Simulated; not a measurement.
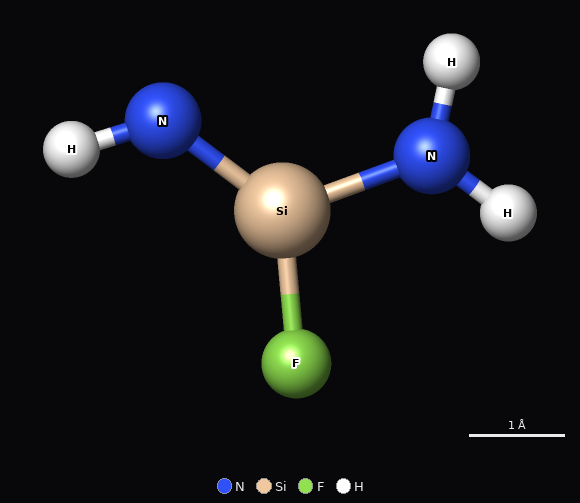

The structure (ball-and-stick view, seen on its broad side). Bond lengths as drawn: F–Si 1.62 Å, H–N 1.01 Å and N–Si 1.58 to 1.68 Å.

**Run report: SiN2H3F, single-point calculation**

System: SiN2H3F.
Method: PBE0/def2-SVP, RKS, dispersion D4.

The geometry was optimised with PBE0/def2-SVP.

**The input**
```yaml
crystal:
  periodic: [false, false, false]
  atoms:
    - {symbol: N, position_ang: [-0.767425, 1.126759, -0.431899]}
    - {symbol: Si, position_ang: [0.227567, -0.224422, -0.352065]}
    - {symbol: N, position_ang: [1.037205, -0.622611, 0.944120]}
    - {symbol: F, position_ang: [0.114124, -0.902486, -1.816064]}
    - {symbol: H, position_ang: [-1.288267, 1.385731, -1.258606]}
    - {symbol: H, position_ang: [-0.888792, 1.747861, 0.357171]}
    - {symbol: H, position_ang: [1.646587, -1.425732, 1.038543]}
basis:
  gaussian: {orbitals: def2-SVP}
hamiltonian: {xc: pbe0, dispersion: d4}
```

Run on 1 thread of Arm Neoverse V1, 24 GiB of memory available, shared host.

Run as:
```bash
dft run in.yaml --threads 1 --pin off --max-ram 3480MiB --events-out events.jsonl --progress --plain --runs-dir runs
```

**Output**
```
Functional definition: PBE0
  name "PBE0"
  parameter a = 0.25
  parameter kappa = 0.804
  parameter beta = 0.06672455060314922
  exchange = (1 - a)*pbe_x(kappa = kappa, mu = beta*pi^2/3) + a*exact_x
  correlation = pbe_c(beta = beta)
735 factors; integrals over basis functions are off by at most 7.8e-4 eV
mean field evaluation 1: about -13596.7564 eV, gradient 7.6e1 eV
mean field evaluation 2: about -13568.5257 eV, gradient 1.2e2 eV
mean field evaluation 4: about -13608.3931 eV, gradient 6.5e0 eV
mean field evaluation 8: about -13608.5565 eV, gradient 4.5e-1 eV
mean field evaluation 16: about -13608.5570 eV, gradient 5.7e-5 eV
mean field -13608.55696182 eV, -500.1052441356 hartree, gradient 5.5e-6 eV, S^2 0.000000; 0 other end points of the search recorded, 0 dependent functions left out
reference -13608.55698337 eV, -500.1052449275 hartree; 20, 20 occupied and 55, 55 virtual orbitals, 735 factors
Total energy: -13608.66192067 eV, -500.1091013021 hartree
```

**Key numbers**

```json
{"quantity": "outcome", "value": "converged"}
{"quantity": "total energy", "value": "−500.109101 hartree"}
{"quantity": "SCF energy", "value": "−500.105245 hartree"}
{"quantity": "dispersion energy", "value": "−0.003856 hartree"}
{"quantity": "basis functions", "value": "75"}
{"quantity": "SCF solution under orbital rotations", "value": "stable"}
{"quantity": "wall time", "value": "1.9 s"}
{"quantity": "peak memory", "value": "0.12 GiB"}
```
